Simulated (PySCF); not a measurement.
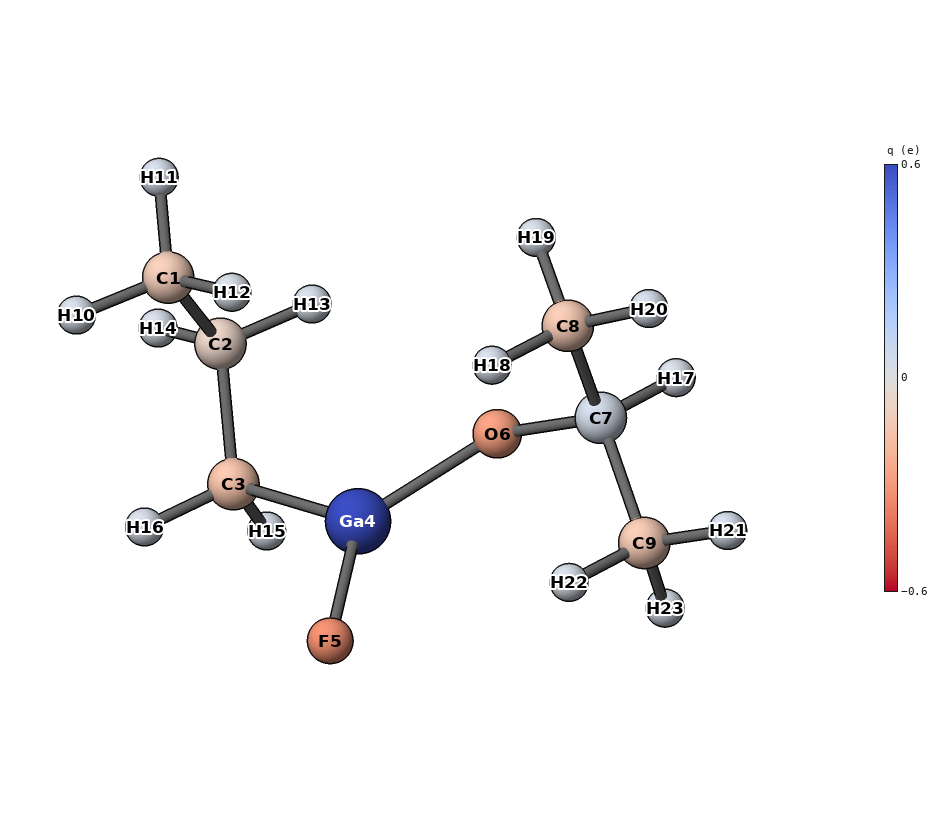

Atoms are coloured by their Hirshfeld charges. Computed geometry: GFN2-xTB optimisation. No frequency run is at hand to confirm it as a minimum. Method: PBE0/pcSseg-1, gas phase (PySCF 2.14.0).

Give the Hirshfeld charges atom by atom.

```
atom  value (e)
  C1      −0.11
  C2      −0.07
  C3      −0.15
 Ga4       0.60
  F5      −0.32
  O6      −0.28
  C7       0.05
  C8      −0.13
  C9      −0.13
 H10       0.04
 H11       0.05
 H12       0.03
 H13       0.04
 H14       0.04
 H15       0.04
 H16       0.04
 H17       0.04
 H18       0.04
 H19       0.04
 H20       0.04
 H21       0.04
 H22       0.04
 H23       0.04
```

The geometry is semi-empirical. Around Ga such bond lengths and angles can be off by a tenth of an ångström or more and by several degrees, and values that hang on the shape move with them.

Cost: the PBE0/pcSseg-1 NMR shielding run behind this (23 atoms in its input) needed 2.3 min on one thread of Arm Neoverse N1, with a peak memory of 1.1 GiB. The host was shared with other jobs, which can slow a run.
